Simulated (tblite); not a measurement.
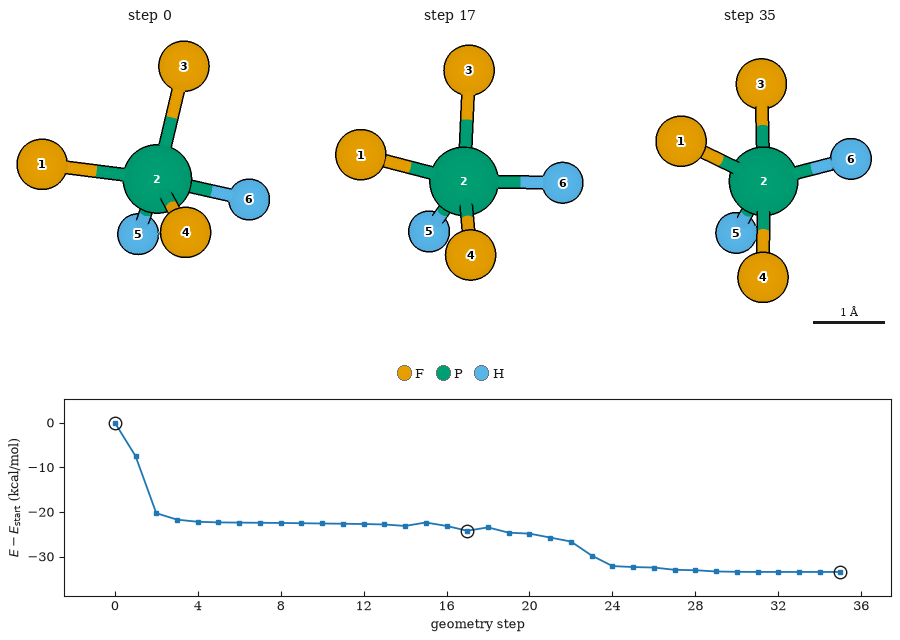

Frames of a relaxation of PH2F3, marked on the history of the run. The picture is a ball-and-stick view, seen from a free direction.

Level of theory: tblite 0.8.0, GFN2-xTB geometry optimisation, gas phase. 

Q: Describe the path.

A: After 35 geometry steps the energy has fallen by 33.5 kcal/mol. H6 moves most after the best rigid fit: 1.03 Å. By element the largest moves are H 1.03 Å, F 0.89 Å, P 0.10 Å. Some distances before and after: F1–P2 1.688 → 1.563 Å, P2–H5 1.425 → 1.363 Å, P2–H6 1.409 → 1.363 Å, P2–F4 1.671 → 1.665 Å. Bond angles that change, for instance: F3–P2–F4 118.5° → 178.2°, F1–P2–H6 171.6° → 114.7°, H5–P2–H6 79.2° → 130.7°. The run took 0.1 s on 1 thread of AMD EPYC 7R43 64-Core Processor (shared host). From step 0 to 17: H6 moves most (0.45 Å), energy −24.2 kcal/mol. From step 17 to 35: H6 moves most (0.56 Å), energy −9.23 kcal/mol.
